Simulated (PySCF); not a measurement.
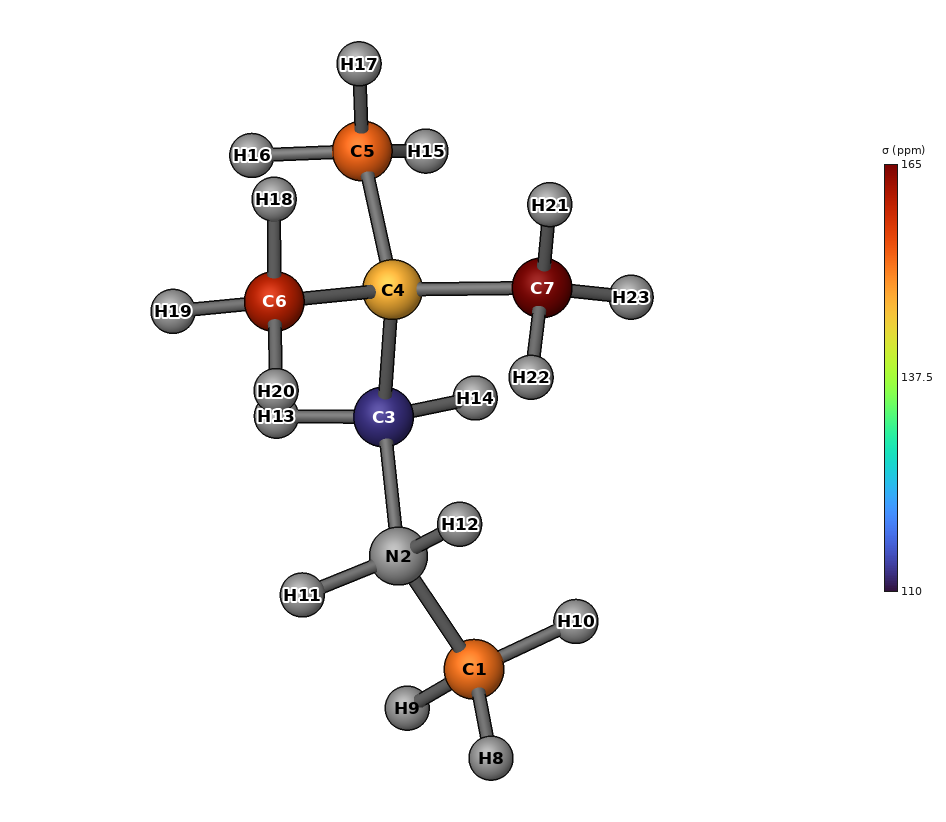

Atoms are coloured by their isotropic NMR shieldings (C only, the others grey). The species has charge +1 and is a spin singlet. Geometry: a frame of a GFN2-xTB molecular-dynamics simulation, not a minimum. Level of theory: GIAO PBE0/pcSseg-1 NMR shielding, non-relativistic, gas phase (PySCF 2.14.0).

List the isotropic NMR shieldings of the C atoms.

```tsv
atom	σ (ppm)
C1	152.1
C3	112.5
C4	147.3
C5	153.1
C6	159.8
C7	164.7
```

Timing: the PBE0/pcSseg-1 NMR shielding run behind this (23 atoms in its input) took 82 s on one thread (processor not recorded).
